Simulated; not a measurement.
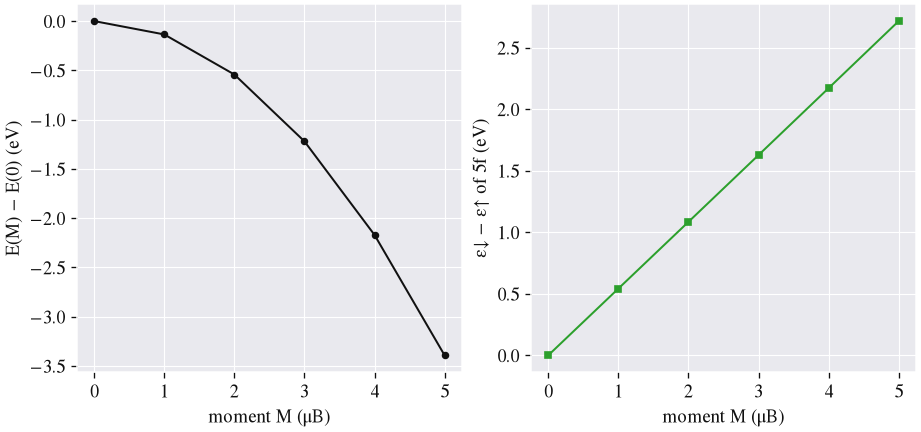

For Bk²⁺ in [Rn] 5f9, the spin moment of the 5f shell is fixed at a series of values. All numbers are computed, not measured: scalar-relativistic Kohn-Sham, PBEsol, spin-polarised, spherical densities, finite nucleus (the in-house radial solver). The plot shows the energy and the exchange splitting.

Q: What is the spin-polarisation energy, and which exchange integral follows?

A: The energy falls with the moment, to −3.39 eV at M = 5 μB, the largest moment run, in line with Hund's first rule (at fractional spins the functional's fractional-spin error adds to the fall). A fit E = −I M²/4 gives an exchange integral I of about 0.54 eV, and the exchange splitting grows nearly in proportion to M, to 2.72 eV (0.54 eV per μB).

Cost: 6 timed runs behind this took 0.37 to 0.73 s of wall time each (median 0.43 s), on one thread (processor not recorded).
